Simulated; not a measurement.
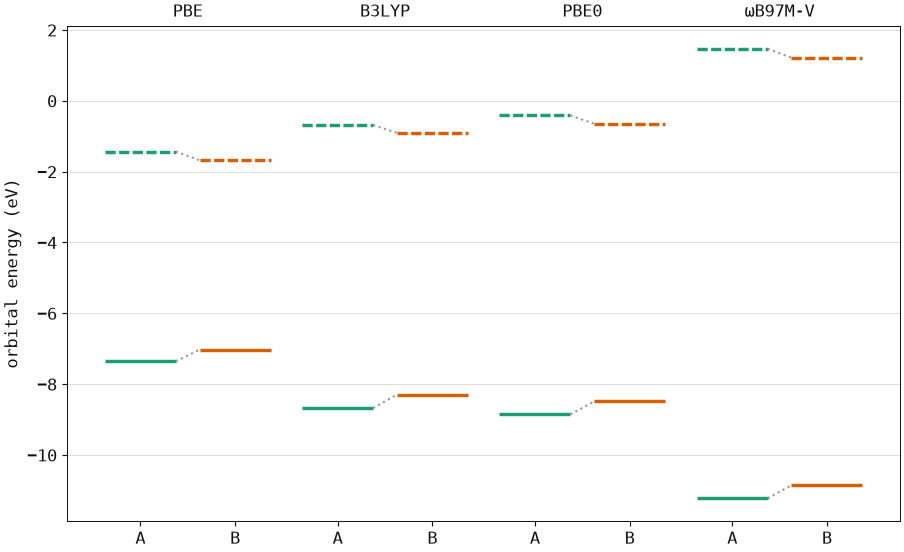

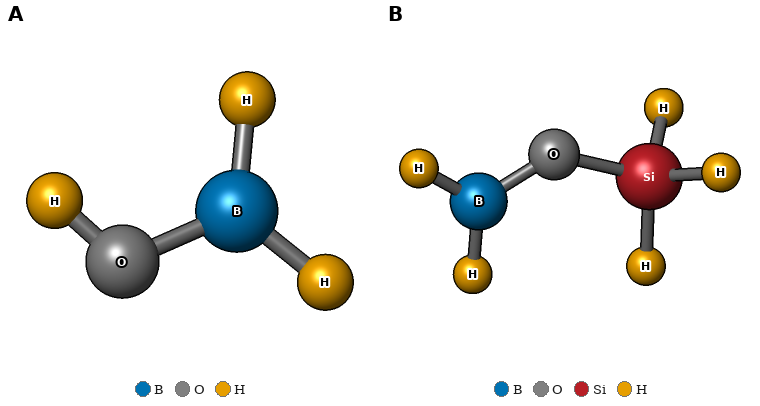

One change: A, BH₃O (SMILES BO), becomes B, BSiH₅O (SMILES BO[SiH3]). H on O is replaced by SiH₃. HOMO (solid) and LUMO (dashed) computed in def2-TZVPP at PBE0-D4/def2-TZVP geometries, both minima by their frequencies, gas phase. Empty levels above zero depend strongly on the basis.

### What does the change do to HOMO and LUMO?

PBE: the HOMO rises by 0.33 eV, the LUMO falls by 0.25 eV, and the separation goes from 5.92 to 5.35 eV. B3LYP: the HOMO rises by 0.38 eV, the LUMO falls by 0.22 eV, and the separation goes from 7.99 to 7.39 eV. PBE0: the HOMO rises by 0.37 eV, the LUMO falls by 0.24 eV, and the separation goes from 8.44 to 7.84 eV. ωB97M-V: the HOMO rises by 0.37 eV, the LUMO falls by 0.25 eV, and the separation goes from 12.69 to 12.08 eV.

### Do the functionals agree on the effect?

They agree on the direction for both levels; the HOMO shift lies between 0.33 and 0.38 eV and the LUMO shift between −0.25 and −0.22 eV, while the separations themselves differ by up to 6.8 eV between functionals.
